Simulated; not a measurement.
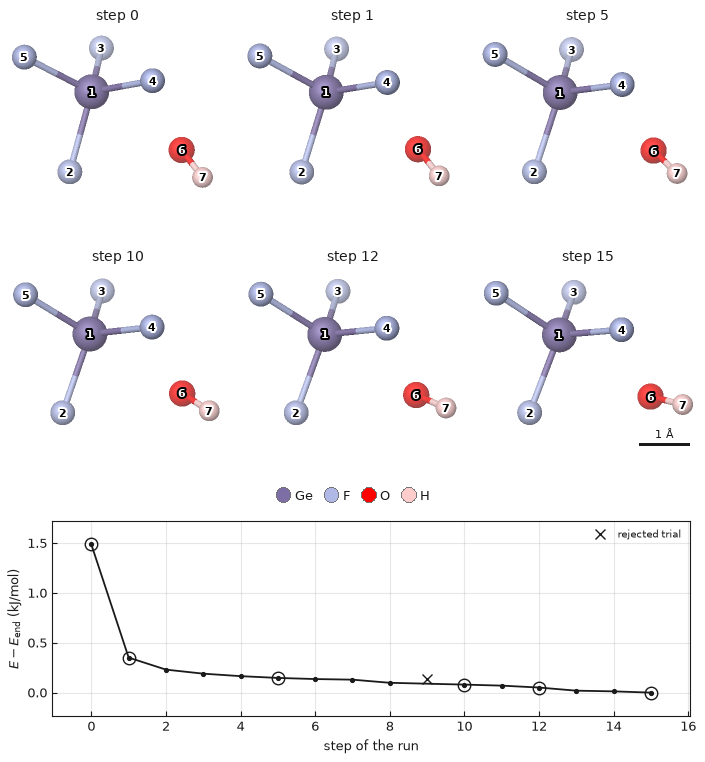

Frames of a relaxation of GeHOF₄ (multiplicity 2), marked on the history of the run. The picture is a ball-and-stick view, seen from a free direction.

The run was meant to prepare an end point of a later path (reaction) calculation, from a guessed geometry; whether the relaxed structure still is that end point isn't judged here.

Level of theory: UKS BHLYP-D4/def2-SVP. Settings: collinear spin; force threshold 0.03 eV/Å; at most 50 steps.

Describe the path.

After 14 accepted moves (15 points after the start) the energy has fallen by 1.49 kJ/mol. Largest force component: 0.35 eV/Å at the start, 0.028 eV/Å at the end. The line search rejected the trial step at point 9 of the run, counted from 0. The forces were under the threshold at step 4 (counted from 0), but the run went on from there. H7 moves most after the best rigid fit: 0.35 Å. Largest moves by element: H 0.35 Å, F 0.21 Å, O 0.12 Å, Ge 0.06 Å. Among the contacts that change: Ge1–O6 2.380 → 2.446 Å. From step 0 to 1: F2 moves most (0.06 Å), energy −1.13 kJ/mol. From step 1 to 5: H7 moves most (0.08 Å), energy −0.20 kJ/mol. From step 5 to 10: H7 moves most (0.09 Å), energy −0.07 kJ/mol. From step 10 to 12: H7 moves most (0.07 Å), energy −0.03 kJ/mol. From step 12 to 15: H7 moves most (0.08 Å), energy −0.05 kJ/mol.

```csv
step,"E − E(0), kJ/mol","largest force component, eV/Å",note
0,0.00,0.3512,
1,-1.13,0.0732,
2,-1.26,0.0575,
3,-1.30,0.0426,
4,-1.32,0.0208,
5,-1.34,0.0535,
6,-1.35,0.0494,
7,-1.36,0.1462,
8,-1.39,0.0599,
9,-1.35,0.0767,rejected
10,-1.41,0.0072,
11,-1.42,0.1005,
12,-1.44,0.0658,
13,-1.47,0.0064,
14,-1.47,0.0771,
15,-1.49,0.0279,
```

Cost: the BHLYP-D4/def2-SVP relaxation behind this (7 atoms in its input) needed 22 s of wall time on 4 threads of AMD EPYC 9R45 (Zen 5), with a peak memory of 0.45 GiB. Launch command: `dft run input.yaml --threads 4 --pin off --max-ram 5120MiB --backend cpu --events-out ev --progress --plain --runs-dir out`. The host was shared, and the program was a development build.
